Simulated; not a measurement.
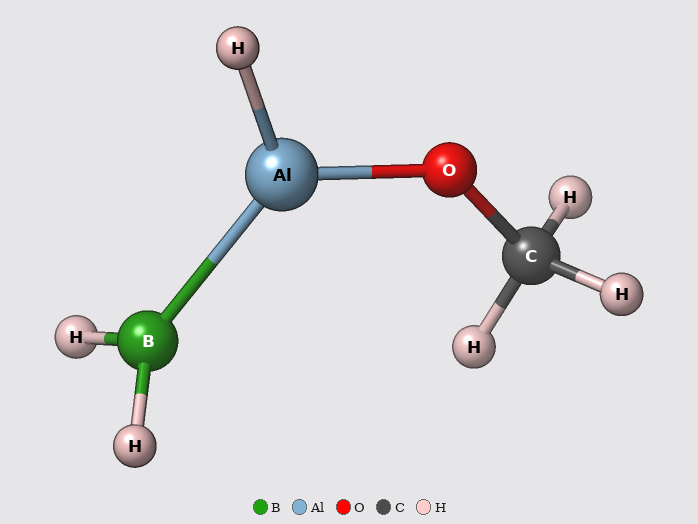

The picture shows the input geometry.

The calculation was set up as follows.

```yaml
crystal:
  periodic: [false, false, false]
  atoms:
    - {symbol: B, position_ang: [-1.791788, 0.889517, -0.660644]}
    - {symbol: Al, position_ang: [0.122699, 0.209580, -1.297562]}
    - {symbol: O, position_ang: [1.204993, -0.471666, -0.187741]}
    - {symbol: C, position_ang: [1.163015, -0.732546, 1.181948]}
    - {symbol: H, position_ang: [-1.995988, 2.015089, -0.297640]}
    - {symbol: H, position_ang: [-2.765148, 0.187446, -0.656488]}
    - {symbol: H, position_ang: [0.662248, 0.282984, -2.787650]}
    - {symbol: H, position_ang: [1.302503, -1.802797, 1.368407]}
    - {symbol: H, position_ang: [1.968314, -0.196074, 1.695161]}
    - {symbol: H, position_ang: [0.212354, -0.432832, 1.645112]}
basis:
  gaussian: {orbitals: "6-31G*"}
hamiltonian: {xc: {name: revPBE}}
md: {timestep: 1 fs, n_steps: 50, ensemble: nvt_langevin, temperature: 1000, initial_velocities: maxwell_boltzmann, friction: 0.01, seed: 935}
```

Command:

```sh
dft run in.yaml --threads 2 --pin off --events-out ev --progress --plain --max-ram 4352MiB
```

Output (its end):

```
mean field -10450.01339207 eV, -384.0309088850 hartree, gradient 1.3e-5 eV, S^2 0.000000; 1 other end points of the search recorded, 0 dependent functions left out
the calculation of the forces begins
reference -10450.01344349 eV, -384.0309107748 hartree; 19, 19 occupied and 57, 57 virtual orbitals, 919 factors
md step    50: t =    50.00 fs  T =   805.7 K  F+E_penalty+E_count = -10450.01339207 eV  E_kin = 1.041501 eV  (28 SCF iters)
Total energy: -10450.01344349 eV, -384.0309107748 hartree
Atom 0 at    -1.768641     0.726002    -0.568118 Å, force    -0.570400     0.490181     1.867990 eV/Å
Atom 1 at     0.173241     0.048275    -1.566181 Å, force    -2.084853     1.263856    -0.291086 eV/Å
Atom 2 at     1.146994    -0.558251    -0.325736 Å, force     1.690962    -0.741552     2.144614 eV/Å
Atom 3 at     1.380003    -0.532162     1.156608 Å, force    -0.856459     2.085222    -1.396012 eV/Å
Atom 4 at    -2.573891     1.639731    -0.056465 Å, force     1.248776    -0.387044    -1.619827 eV/Å
Atom 5 at    -2.103499    -0.069840     0.318117 Å, force     0.299692    -0.652078    -0.523366 eV/Å
Atom 6 at     0.428744     0.258860    -3.187869 Å, force     0.332086    -0.405717     0.615818 eV/Å
Atom 7 at     2.232016    -1.120965     1.538159 Å, force    -0.340770    -0.711599    -0.597558 eV/Å
Atom 8 at     1.690805     0.526786     1.418108 Å, force    -0.380986    -0.611063    -0.197308 eV/Å
Atom 9 at     0.395144    -0.710063     1.654192 Å, force     0.661952    -0.330207    -0.003265 eV/Å
Dipole moment:     0.192634    -0.103471     0.234067 e Å
```

The calculation finished and met its thresholds.

Time and hardware: the run behind this (10 atoms in its input) needed 67 s of wall time on 2 threads of Arm Neoverse V1. The host was shared, so the time is rough. The program was a development build.
